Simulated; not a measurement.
## Run report: ZrGeSiSe₂, single-point calculation

System: ZrGeSiSe₂ (slab, 5 atoms in the cell).
Method: DFT PBE+D3(BJ), scalar-relativistic, plane waves, PAW, PAW set soft_1, no spin polarisation.

Figures and captions count atoms from 1; the log counts them from 0 in places.

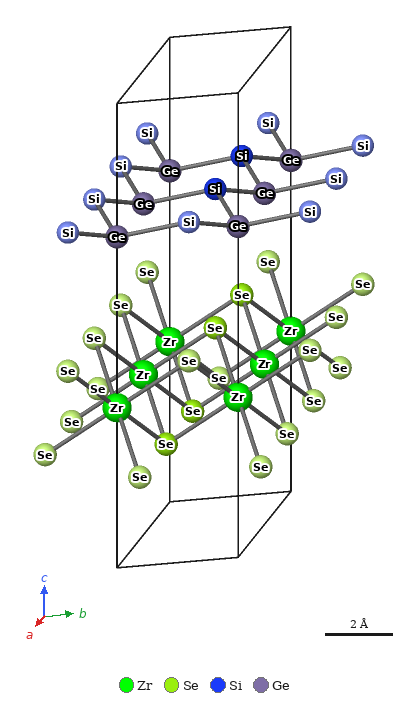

Fig. 1: The structure (ball-and-stick view of the 2 × 1 repeat of the cell, with the vacuum cut short, seen slightly off an axis; neighbours outside the cell are drawn fainter).

## Input
```yaml
crystal:
  lattice:
    - [3.8376423707, 0.0, 0.0]
    - [-1.9188211853, 3.3234957837, 0.0]
    - [0.0, 0.0, 21.2756158574]
  atoms:
    - { symbol: Zr, position: [0.0, 0.0, 0.286421933] }
    - { symbol: Se, position: [0.3333333333, 0.6666666667, 0.3613341249] }
    - { symbol: Se, position: [0.6666666667, 0.3333333333, 0.211509741] }
    - { symbol: Si, position: [1.3333333333, 0.6666666667, 0.5652299768] }
    - { symbol: Ge, position: [1.0, 1.0, 0.5375922424] }
basis:
  ecutwfc: 420
kpoints:
  mp_grid: { grid: [9, 9, 1] }
hamiltonian:
  xc: pbe
  pseudopotentials: { kind: paw, paw: { folder: soft_1 } }
  dispersion: d3bj
scf:
  occupations: { method: gaussian, width: 0.1 }
output:
  forces: true
  eigenvalues: true
efield:
  axis: 3
  dipole_correction: true
  ramp_width: 0.04
```

Hardware: 1 thread of Intel Xeon (Granite Rapids), 32 GiB of memory available, shared host.

Launch command:
```bash
dft run input.yaml --threads 1 --pin off --max-ram 3072MiB --backend cpu --events-out ev --progress --plain --runs-dir out
```

## The program's output
```
Engine: dft, x86_64-unknown-linux-gnu
Pseudopotentials: kind: paw
Pseudopotential: Zr, paw, valence charge 12, recommended cutoff 420 eV (normal), [file]
Pseudopotential: Se, paw, valence charge 16, recommended cutoff 420 eV (normal), [file]
Pseudopotential: Si, paw, valence charge 4, recommended cutoff 420 eV (normal), [file]
Pseudopotential: Ge, paw, valence charge 14, recommended cutoff 420 eV (normal), [file]
Functional definition: PBE
  parameter kappa = 0.804
  parameter beta = 0.06672455060314922
  exchange = pbe_x(kappa = kappa, mu = beta*pi^2/3)
  correlation = pbe_c(beta = beta)
Crystal: 5 atoms, lattice volume = 271.357 Å³
Basis set: ecut = 420 eV, 5303 PW (Γ), exchange–correlation on 54×54×288 points (8 copies of the dense FFT grid, shifted against one another)
Bands: 38, of which v1, the nominal top of the filled ones, is band 31 counted from 1 (30 counted from 0)
Symmetry: 6 space group operations
Space group: P3m1 (ITA 156), of the structure as read, at distance tolerance 6.5e-5 Å
k-points: 12 of 81 (time reversal used)
Non-local potential: Zr, projectors of the file, l = 0: 3, l = 1: 2, l = 2: 2, l = 3: 1
Non-local potential: Se, projectors of the file, l = 0: 2, l = 1: 2, l = 2: 3, l = 3: 1
Non-local potential: Si, projectors of the file, l = 0: 2, l = 1: 2, l = 2: 1
Non-local potential: Ge, projectors of the file, l = 0: 2, l = 1: 2, l = 2: 3, l = 3: 1
PAW form: soft (Blöchl's): semilocal exchange-correlation on the pseudo side does not see the compensation charge
PAW one-centre angular grid: Zr, 590 points (default); XC on 64 Gauss nodes
PAW one-centre angular grid: Se, 590 points (default); XC on 64 Gauss nodes
PAW one-centre angular grid: Si, 110 points (default); XC on 64 Gauss nodes
PAW one-centre angular grid: Ge, 590 points (default); XC on 64 Gauss nodes
Initial wavefunctions: pseudopotential atomic-orbital guess
Functional: x = pbe(κ = 0.804, μ = 0.2195149727645171), c = pbe(β = 0.06672455060314922)
SCF iter   1: F=—  HF=-20057.762753 eV  |F-HF|=—  |Δ(HF+E_count)|=         —  Δρ=2.63e-2  dr2=2.66e0  ethr=3.10e-3  p=-0.000 e·Å  D=-1.64e-6 V/Å  ΔV_dip=0.00 eV  dr2_dipole=9.50e-3  V_vac-E_F(+/−)=5.88/5.88 eV  ⟨swp⟩=7.8  Hψ=1969  notcnv=0
efield: sawtooth ramp at fractional position 0.8684 (placed from the atoms, in the widest stretch of the axis that holds none; the zero of the levels goes with the place), width 0.0400; the density the first Hamiltonian is built on has a dipole p = -0.000 e·Å; the dipole correction subtracts the counter field D = -1.64e-6 V/Å, which shifts the + side's vacuum level by +0.00 eV against the − side's; the planar-averaged density in the ramp window peaks in size at 3.7e-6 e/Å³
preconditioner: auto → LDOS  [insulator: Δε(μ)=0.728 eV  Ē_g=8.017 eV  σ=0.100 eV  W_gap=0.76  n_scr=56 (ndim 8)  ℏωp=11.0 eV  f_vac=0.481  D(μ)=0.97/eV (n_scr^D=4)  ε∞_Penn≈2.9  β→1.0]
SCF iter   2: F=—  HF=-20057.574361 eV  |F-HF|=—  |Δ(HF+E_count)|=   1.88e-1  Δρ=2.03e-2  dr2=1.93e0  ethr=3.10e-3  p=0.050 e·Å  D=3.34e-2 V/Å  ΔV_dip=-0.71 eV  dr2_dipole=3.12e-2  V_vac-E_F(+/−)=4.14/4.85 eV  ⟨swp⟩=3.8  Hψ=1127  notcnv=0  defer=27
SCF iter   3: F=—  HF=-20057.073685 eV  |F-HF|=—  |Δ(HF+E_count)|=   5.01e-1  Δρ=4.74e-3  dr2=1.47e-1  ethr=3.10e-3  p=0.033 e·Å  D=2.18e-2 V/Å  ΔV_dip=-0.46 eV  dr2_dipole=5.20e-4  V_vac-E_F(+/−)=4.70/5.16 eV  ⟨swp⟩=3.4  Hψ=836  notcnv=0  defer=27
SCF iter   4: F=—  HF=-20057.041247 eV  |F-HF|=—  |Δ(HF+E_count)|=   3.24e-2  Δρ=1.33e-3  dr2=9.89e-3  ethr=2.38e-4  p=0.048 e·Å  D=3.23e-2 V/Å  ΔV_dip=-0.69 eV  dr2_dipole=1.14e-3  V_vac-E_F(+/−)=4.62/5.30 eV  ⟨swp⟩=2.1  Hψ=815  notcnv=0  defer=26
SCF iter   5: F=—  HF=-20057.038976 eV  |F-HF|=—  |Δ(HF+E_count)|=   2.27e-3  Δρ=4.24e-4  dr2=1.19e-3  ethr=1.59e-5  p=0.042 e·Å  D=2.77e-2 V/Å  ΔV_dip=-0.59 eV  dr2_dipole=4.76e-5  V_vac-E_F(+/−)=4.60/5.19 eV  ⟨swp⟩=2.0  Hψ=572  notcnv=0  defer=26
SCF iter   6: F=—  HF=-20057.039031 eV  |F-HF|=—  |Δ(HF+E_count)|=   5.47e-5  Δρ=1.34e-4  dr2=2.42e-4  ethr=1.92e-6  p=0.043 e·Å  D=2.89e-2 V/Å  ΔV_dip=-0.61 eV  dr2_dipole=1.16e-4  V_vac-E_F(+/−)=4.60/5.21 eV  ⟨swp⟩=2.0  Hψ=534  notcnv=0  defer=26
SCF iter   7: F=—  HF=-20057.039027 eV  |F-HF|=—  |Δ(HF+E_count)|=   3.78e-6  Δρ=4.57e-5  dr2=1.88e-5  ethr=3.90e-7  p=0.043 e·Å  D=2.83e-2 V/Å  ΔV_dip=-0.60 eV  dr2_dipole=7.09e-7  V_vac-E_F(+/−)=4.60/5.20 eV  ⟨swp⟩=2.0  Hψ=528  notcnv=0  defer=26
SCF iter   8: F=—  HF=-20057.039068 eV  |F-HF|=—  |Δ(HF+E_count)|=   4.10e-5  Δρ=1.36e-5  dr2=2.79e-6  ethr=3.03e-8  p=0.042 e·Å  D=2.83e-2 V/Å  ΔV_dip=-0.60 eV  dr2_dipole=9.35e-7  V_vac-E_F(+/−)=4.60/5.20 eV  ⟨swp⟩=2.0  Hψ=570  notcnv=0  defer=26
SCF iter   9: F=—  HF=-20057.039068 eV  |F-HF|=—  |Δ(HF+E_count)|=   1.82e-9  Δρ=4.01e-6  dr2=2.02e-7  ethr=4.49e-9  p=0.042 e·Å  D=2.82e-2 V/Å  ΔV_dip=-0.60 eV  dr2_dipole=8.02e-8  V_vac-E_F(+/−)=4.60/5.20 eV  ⟨swp⟩=2.2  Hψ=554  notcnv=0  defer=26
SCF iter  10: F=-20057.039068 eV  HF=-20057.039068 eV  |F-HF|=5.25e-9  |Δ(HF+E_count)|=   5.11e-8  Δρ=1.10e-6  dr2=5.18e-9  ethr=1.61e-10  p=0.042 e·Å  D=2.82e-2 V/Å  ΔV_dip=-0.60 eV  dr2_dipole=1.25e-10  V_vac-E_F(+/−)=4.60/5.20 eV  ⟨swp⟩=12.9  Hψ=2094  notcnv=0
SCF 1 converged in 10 iterations: F = -20057.039068 eV  dr2 = 5.18e-9
  greatest PAW one-centre occupation: 1.000 electrons in one spin orbital (limit 2), on the Se atom at site 2 (counted from 0), in its partial waves of l = 2
```

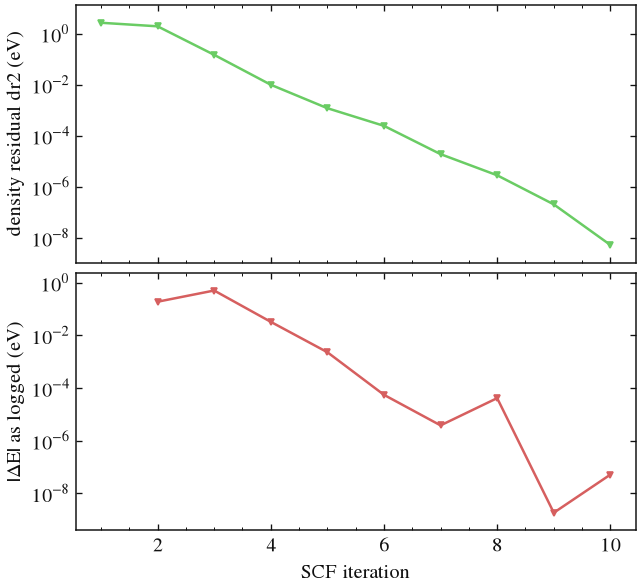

Fig. 2: Convergence of the self-consistent field: density residual dr2 and size of the energy change against the SCF iteration. The residual falls at every step.

```
SCF converged after 10 iterations
Free energy (F): -20057.039068 eV
Harris-Foulkes:  -20057.039068 eV  (|F-HF|=5.25e-9)
Internal energy: -20057.034192 eV  (E = F + TS)
E sigma→0 (E₀):  -20057.036630 eV
Entropy (-TS):   -0.004876 eV (-0.975 meV/atom)
Fermi energy:    0.945873 eV
Dipole field:    D = 0.028227 V/Å  (p = 0.042330 e·Å, saw-weighted, corrected)
Work function:   Φ+ = 4.5998 eV   Φ− = 5.2004 eV
Levels:          The Fermi level and band energies are counted from a zero that moves with the ramp; work functions are not
--- Per-component energies (eV) ---
  E_band       = -1520.352113
  E_kinetic    = 666.894574
  E_local      = -38968.511970  (includes V_loc(G=0)·N_el)
  E_nonlocal   = -396.012473
  E_hartree    = 19205.955519
  E_xc         = -452.115800
  E_vxc        = -474.854823  (∫ρ·V_xc dr)
  E_paw        = -9746.968399  (= ΣΔE_a)
  E_vpaw       = -760.790851  (= ΣTr[D̂ρ^β])
  E_aug_tail   = -0.000751  (compensation charges beyond the density's cutoff)
  E_efield     = 0.000597  (sawtooth field / dipole correction)
  E_vefield    = 1.015624  (∫n·V_field dr)
  E_ewald      = 9635.079074
  E_disp       = -1.354564  (pairwise vdW)
  E_smearing   = -0.004876  (= −TS)
  E_closure    = 0.000000  (closes the sum)
  Σ components = -20057.039068   (vs F -20057.039068, Δ=0.00e0)
--- Forces (eV/Å), atoms counted from 1 ---
  atom   1  Zr    -0.00000000     0.00000000    -0.05758591
  atom   2  Se     0.00000000     0.00000000    -0.19712357
  atom   3  Se    -0.00000000     0.00000000     0.37954932
  atom   4  Si    -0.00000000     0.00000000     0.12365438
  atom   5  Ge     0.00000000    -0.00000000    -0.24850098
  max |Σ_I F_I| component: 6.75e-6 eV/Å
--- Band table (eV; the first three rows and the last of 12) ---
  k-point 0: bands = ["-49.0488", "-46.3188", "-46.3188", "-46.3131", "-46.3131", "-46.3121", "-46.2775", "-46.2775", "-46.2718", "-46.2718", "-46.2708", "-27.0567", "-26.9690", "-26.9690", "-23.3797", "-23.3477", "-23.3477", "-23.3045", "-23.3045", "-12.3301", "-11.5127", "-10.5779", "-3.5046", "-2.3952", "-1.9465", "-1.9465", "-0.5674", "0.2822", "0.2822", "0.4372", "0.4372", "1.6001", "1.6001", "2.1345", "2.8506", "3.6512", "4.6618", "4.6618"]
  k-point 1: bands = ["-49.0478", "-46.3188", "-46.3187", "-46.3131", "-46.3130", "-46.3120", "-46.2775", "-46.2774", "-46.2718", "-46.2718", "-46.2707", "-27.0525", "-26.9875", "-26.9730", "-23.3787", "-23.3483", "-23.3476", "-23.3046", "-23.3032", "-12.2319", "-11.5070", "-10.4300", "-3.3608", "-2.4161", "-2.1542", "-1.8929", "-0.8883", "-0.4232", "-0.2880", "-0.0096", "0.0787", "1.6484", "1.9980", "2.3932", "3.5500", "3.7264", "4.3060", "4.7422"]
  k-point 2: bands = ["-49.0454", "-46.3187", "-46.3184", "-46.3131", "-46.3129", "-46.3119", "-46.2774", "-46.2772", "-46.2718", "-46.2717", "-46.2706", "-27.0427", "-27.0327", "-26.9831", "-23.3764", "-23.3498", "-23.3475", "-23.3051", "-23.2998", "-11.9750", "-11.4888", "-9.9922", "-3.1483", "-2.9924", "-2.6489", "-1.7972", "-1.7408", "-1.4734", "-0.5658", "-0.3863", "-0.2046", "1.4208", "2.5307", "2.7718", "3.1696", "3.6130", "4.2289", "4.7042"]
  k-point 11: bands = ["-49.0395", "-46.3187", "-46.3177", "-46.3129", "-46.3129", "-46.3117", "-46.2774", "-46.2764", "-46.2717", "-46.2717", "-46.2704", "-27.0754", "-27.0753", "-27.0157", "-23.3701", "-23.3521", "-23.3490", "-23.3012", "-23.2968", "-11.3871", "-11.3294", "-7.6092", "-6.6861", "-3.3507", "-2.8577", "-2.8553", "-2.8088", "-1.6474", "-1.5500", "-1.4621", "1.0083", "1.0246", "2.2957", "2.8347", "2.8460", "4.5786", "4.7399", "5.3608"]
```

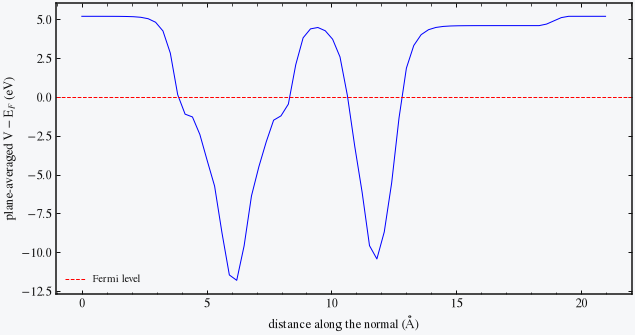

Fig. 3: Plane average of the electrostatic potential energy of an electron across the cell, from the Fermi level. The vacuum level lies 4.60 eV above the Fermi level on the upper side and 5.20 eV on the lower.

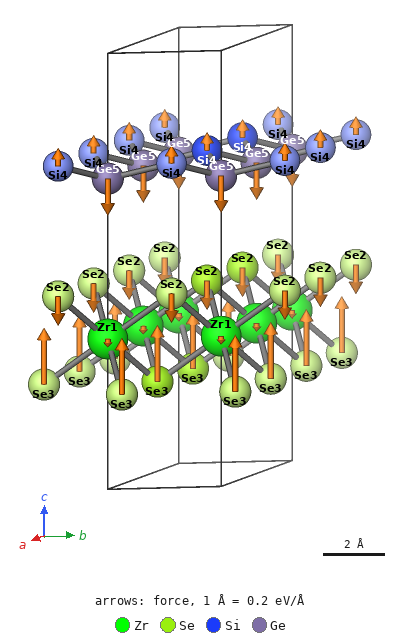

Fig. 4: Forces on the atoms as orange arrows (ball-and-stick view of the 2 × 1 repeat of the cell, with the vacuum cut short, seen slightly off an axis; neighbours outside the cell are drawn fainter; atoms are numbered from 1 in the order of the input). The largest act on Se3 (0.38 eV/Å); Ge5 (0.25 eV/Å); Se2 (0.20 eV/Å); Si4 (0.12 eV/Å). The geometry is not a stationary point of this energy.

## Key numbers

- outcome: converged
- electrons treated: 62
- free energy: −20057.0391 eV
- work function, top face: 4.60 eV
- work function, bottom face: 5.20 eV
- Fermi energy: 0.946 eV
- gap on the k-point mesh: none (metallic)
- work function (upper face): 4.60 eV
- largest force (length of the vector): 0.380 eV/Å
- wall time: 6 s
- peak memory: 0.53 GiB
